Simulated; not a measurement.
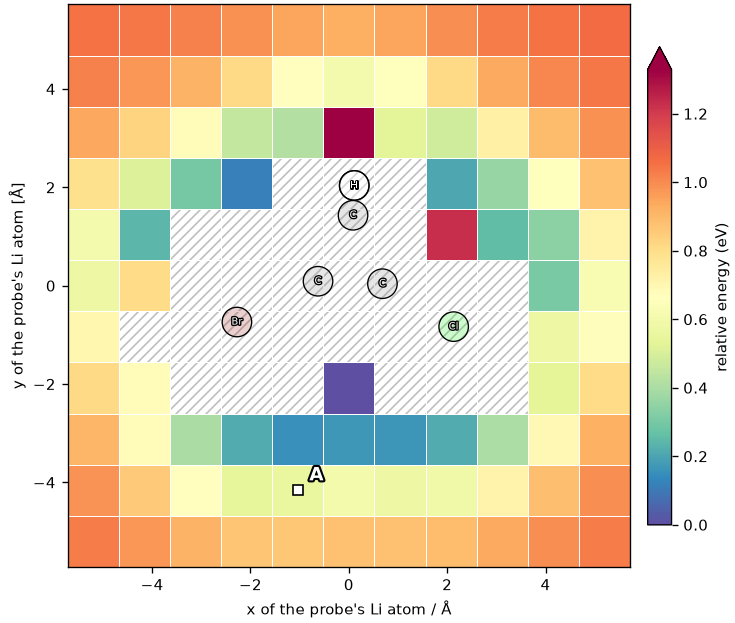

C₃H₂BrCl (SMILES ClC1=C(Br)C1) with the probe Li+. The probe is moved over the molecule's main plane. Coordinates scanned: (1) x of the probe's Li atom; (2) y of the probe's Li atom. Nothing is relaxed (molecule and probe rigid). The scan uses an 11 × 11 grid. At 29 points there is no value (left out of the scan, as a rule where atoms come close). All energies are given in eV relative to the lowest grid point. Energies and slopes of some neighbouring points disagree (a jump in structure or state, or too coarse a mesh). Method: RKS PBE-D4/def2-SVP.

In the figure: one coloured cell a grid point, labelled circles for the molecule's atoms, projected on the plane, one colour for all values above the top of the scale, hatched blanks where no value was computed, the point A.

Which way does the force act at A, and how strong is it?

Answer. A, at x of the probe's Li atom = −1.04 Å, y of the probe's Li atom = −4.16 Å, is not a stationary point. The computed force is 0.43 eV/Å in the plane, pointing up in the picture (components −0.06 and 0.42 eV/Å).

The run behind this (8 atoms in its input) took 15 min (wall time) on one thread of Arm Neoverse N1. Command: `dft run input.yaml --threads 1 --pin off --max-ram 2560MiB --backend cpu --events-out ev --progress --plain --runs-dir out`. The host was shared, and the program was a development build.
